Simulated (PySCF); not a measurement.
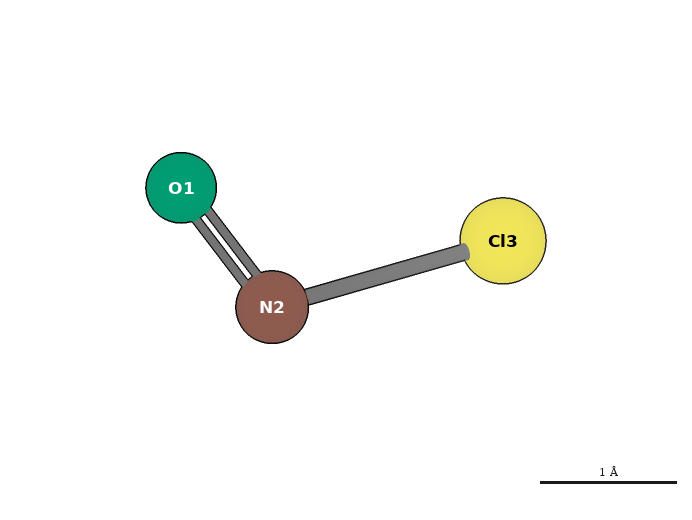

Atoms carry their numbers in the input. Computed geometry: PBE0-D3(BJ)/def2-SVP optimisation. No frequency run is at hand to confirm it as a minimum.

List the bonds and their lengths.

```json
{"bond": "O1–N2", "length (Å)": "1.130", "order": "double"}
{"bond": "N2–Cl3", "length (Å)": "1.960", "order": "single"}
```

The PBE0-D3(BJ)/def2-SVP geometry optimisation behind this (3 atoms in its input) took 3.3 s (wall time) on one thread of Arm Neoverse V1, with a peak memory of 0.26 GiB. The host was shared, so the time is rough.
